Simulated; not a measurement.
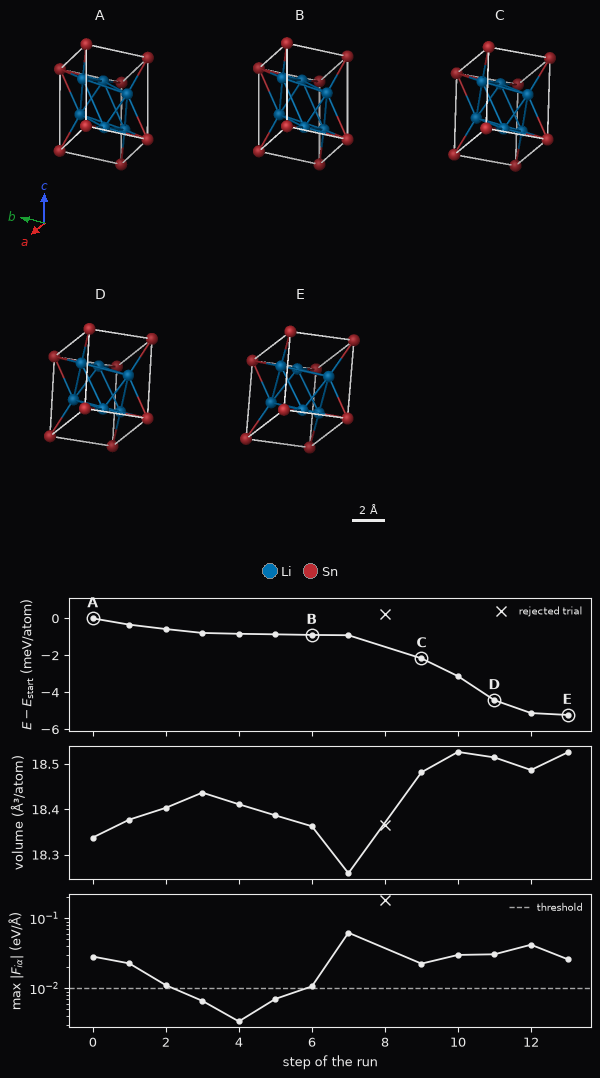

Frames of a relaxation of crystalline Li$_{6}$Sn (a generated structure, set up in P-1), marked on the history of the run. A ball-and-stick model of the cell of the calculation, seen from a free direction.

Computed with DFT PBE, scalar-relativistic, plane waves, PAW. Set-up: plane-wave cutoff 420 eV; k-point mesh 10 × 8 × 8; occupations gaussian; smearing width 0.1 eV; no spin polarisation; cell and atoms relaxed; force threshold 0.01 eV/Å; at most 80 steps.

> Describe the path.

The run was cut off at its time limit before the relaxation converged, so the last structure is only a point on the way. The energy falls by 5.2 meV per atom in 12 accepted moves (13 points after the start). The largest force component goes from 0.028 to 0.026 eV/Å. The pressure goes from 0.03 to −0.02 GPa. The line search rejected the trial step at point 8 of the run. The largest moves relative to the cell, 0.14 Å, are those of Li atoms. Sn stays in place. The volume changes by +1.0 %, with a 4.767 → 5.085 Å (+6.7 %), b 5.431 → 5.140 Å (−5.4 %), c 5.455 → 5.167 Å (−5.3 %), α 95.1° → 98.5°, β 90.7° → 97.8°, γ 114.0° → 100.1°. Among the contacts that change: Li–Li 3.338 → 2.945 Å, Li–Li 3.262 → 2.939 Å, Li–Li 3.398 → 3.093 Å, Li–Sn 3.229 → 2.950 Å. The space group stays P-1 (No. 2). Cost: 9.1 min on 1 thread of AMD EPYC 7R13 Processor (Zen 3) (shared host), peak memory 1 GiB. From step 0 to 6: Li atoms move most (0.03 Å), volume +0.1 %, energy −0.9 meV per atom. From step 6 to 9: Li atoms move most (0.05 Å), volume +0.6 %, energy −1.3 meV per atom. From step 9 to 11: Li atoms move most (0.04 Å), volume +0.2 %, energy −2.3 meV per atom. From step 11 to 13: Li atoms move most (0.04 Å), energy −0.8 meV per atom.

```json
{"step": "0", "E − E(0), meV/atom": "0.00", "largest force component, eV/Å": "0.0285", "pressure, GPa": "0.03", "volume, Å³/atom": "18.338", "note": ""}
{"step": "1", "E − E(0), meV/atom": "-0.34", "largest force component, eV/Å": "0.0227", "pressure, GPa": "0.03", "volume, Å³/atom": "18.378", "note": ""}
{"step": "2", "E − E(0), meV/atom": "-0.58", "largest force component, eV/Å": "0.0111", "pressure, GPa": "0.00", "volume, Å³/atom": "18.404", "note": ""}
{"step": "3", "E − E(0), meV/atom": "-0.79", "largest force component, eV/Å": "0.0066", "pressure, GPa": "-0.03", "volume, Å³/atom": "18.437", "note": ""}
{"step": "4", "E − E(0), meV/atom": "-0.83", "largest force component, eV/Å": "0.0034", "pressure, GPa": "0.00", "volume, Å³/atom": "18.411", "note": ""}
{"step": "5", "E − E(0), meV/atom": "-0.86", "largest force component, eV/Å": "0.0071", "pressure, GPa": "0.02", "volume, Å³/atom": "18.387", "note": ""}
{"step": "6", "E − E(0), meV/atom": "-0.90", "largest force component, eV/Å": "0.0107", "pressure, GPa": "0.06", "volume, Å³/atom": "18.363", "note": ""}
{"step": "7", "E − E(0), meV/atom": "-0.91", "largest force component, eV/Å": "0.0623", "pressure, GPa": "0.27", "volume, Å³/atom": "18.259", "note": ""}
{"step": "8", "E − E(0), meV/atom": "0.24", "largest force component, eV/Å": "0.1824", "pressure, GPa": "0.22", "volume, Å³/atom": "18.365", "note": "rejected"}
{"step": "9", "E − E(0), meV/atom": "-2.16", "largest force component, eV/Å": "0.0225", "pressure, GPa": "0.03", "volume, Å³/atom": "18.482", "note": ""}
{"step": "10", "E − E(0), meV/atom": "-3.12", "largest force component, eV/Å": "0.0300", "pressure, GPa": "0.01", "volume, Å³/atom": "18.527", "note": ""}
{"step": "11", "E − E(0), meV/atom": "-4.42", "largest force component, eV/Å": "0.0307", "pressure, GPa": "0.07", "volume, Å³/atom": "18.515", "note": ""}
{"step": "12", "E − E(0), meV/atom": "-5.12", "largest force component, eV/Å": "0.0420", "pressure, GPa": "0.04", "volume, Å³/atom": "18.487", "note": ""}
{"step": "13", "E − E(0), meV/atom": "-5.22", "largest force component, eV/Å": "0.0261", "pressure, GPa": "-0.02", "volume, Å³/atom": "18.526", "note": ""}
```
